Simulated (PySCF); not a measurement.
**C$_{6}$H$_{11}$N$_{3}$OSi (SMILES CC(=O)c1cn([SiH](C)C)nn1): density, localisation and related maps**

The calculation's input:

```
{"job": {"kind": "nmr", "xc": "PBE0", "basis": "pcSseg-1"}, "charge": 0, "multiplicity": 1}
C      4.069047     0.572039     0.659766
C      3.213961    -0.030572    -0.419259
O      3.655135    -0.526416    -1.432983
C      1.773824     0.026637    -0.152095
C      0.720591    -0.429500    -0.927556
N     -0.391414    -0.134225    -0.233386
Si    -2.121555    -0.401581    -0.568345
C     -2.751192    -1.491470     0.846042
C     -2.907040     1.320919    -0.605809
N     -0.033008     0.474522     0.912338
N      1.228308     0.572679     0.968190
H      3.874387     0.060090     1.599150
H      5.120189     0.491911     0.397442
H      3.792558     1.615051     0.795007
H      0.699921    -0.919528    -1.876480
H     -2.113633    -1.073613    -1.873047
H     -3.799679    -1.740174     0.716741
H     -2.195111    -2.423095     0.908409
H     -2.642608    -0.981500     1.799963
H     -3.966077     1.267226    -0.837053
H     -2.437705     1.957274    -1.351359
H     -2.799310     1.812712     0.357687
```

Run with:

```sh
OMP_NUM_THREADS=1 python probes_run.py task.json out
```

Geometry: GFN2-xTB.

All numbers below come from PBE0/pcSseg-1, SCF density, gas phase, non-relativistic (PySCF).

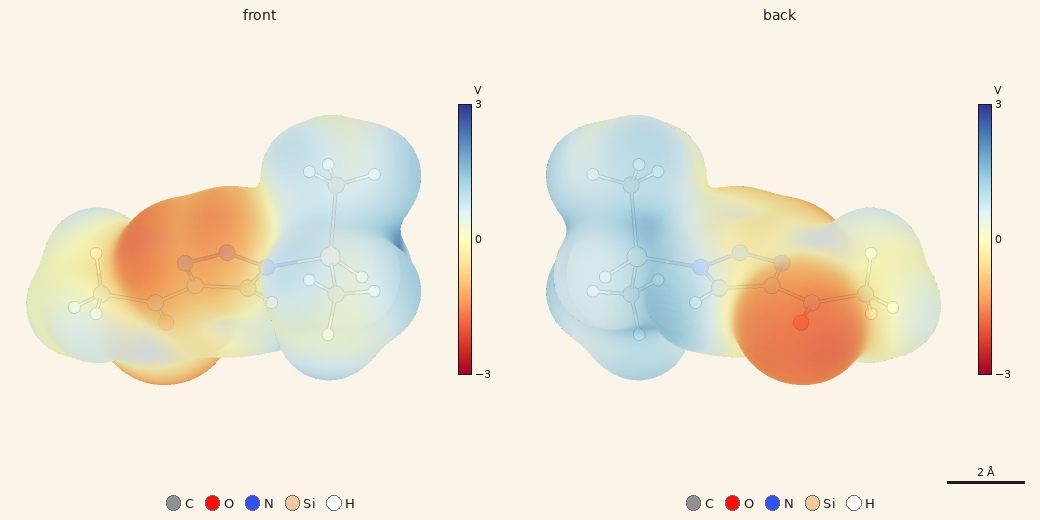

Figure 1. The electrostatic potential painted on the density surface at 0.002 e/bohr³, seen from the front and from behind; the colour scale runs from red (negative) to blue (positive).

### Which sites attract a positive test charge, and which a negative one?

A positive charge is drawn to the negative regions and a negative charge to the positive ones. The most negative region (about −1.8 V) lies over O3, the most positive (about +1.9 V) over Si7. O3 is a likely acceptor of a hydrogen bond.

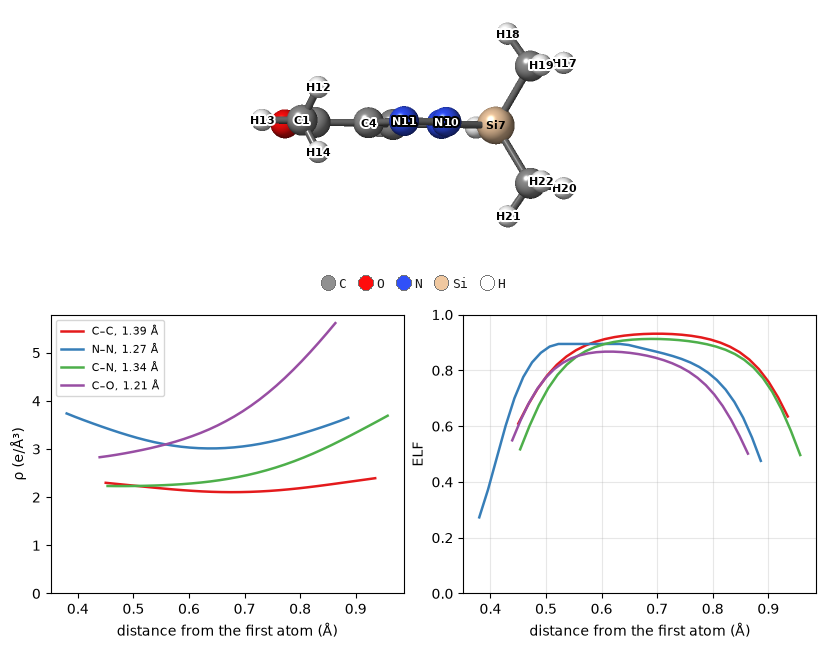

Figure 2. Electron density and electron localisation function along straight lines between neighbouring atoms. The curves leave out the atomic cores. The structure is drawn too.

### What kind of bonding do the profiles show?

C–C (1.39 Å): the density is about 2.1 e/Å³ at the midpoint; the ELF peaks at about 0.95 between the atoms (localised, covalent bonding).
N–N (1.27 Å): ρ at the midpoint is about 3 e/Å³; the ELF peaks at about 0.90 between the atoms (a covalent bond).
C–N (1.34 Å): the density is about 2.4 e/Å³ at the midpoint; the ELF peaks at about 0.90 between the atoms (a covalent bond).
C–O (1.21 Å): the density is about 3.3 e/Å³ at the midpoint; the ELF peaks at about 0.85 between the atoms: a multiple bond.

The PBE0/pcSseg-1 NMR shielding run behind this (22 atoms in its input) took 58 s (wall time) on one thread (processor not recorded).
